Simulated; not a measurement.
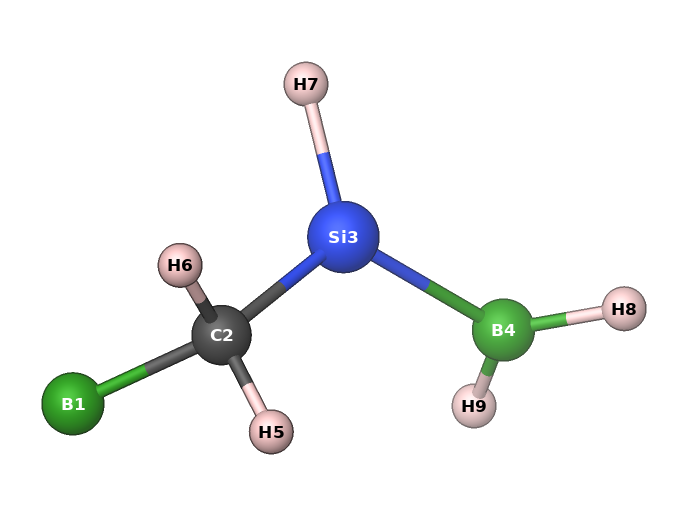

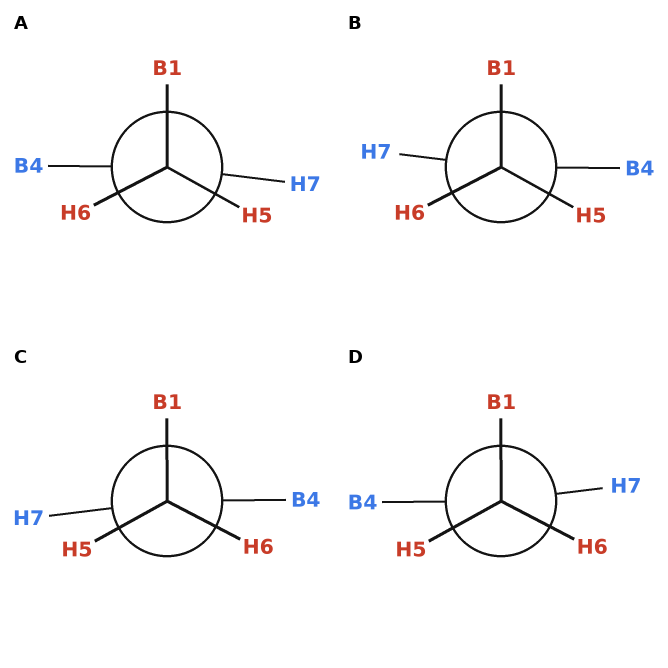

Distant atoms are faded towards the background colour. Bonds that would overlap in a projection are set slightly apart. Charge +1, singlet. The geometry was computed by an optimisation with PBE0-D4/def2-TZVP. No frequency run is at hand to confirm it as a minimum.

> Which Newman projection shows the view along C2–Si3, with C2 in front?

D. The torsion angle B1–C2–Si3–B4 is −91°, about perpendicular.

The PBE0-D4/def2-TZVP run behind this (9 atoms in its input) took 52 s (wall time) on 2 threads of Arm Neoverse V1. The host was shared, so the time is rough. The program was a development build.
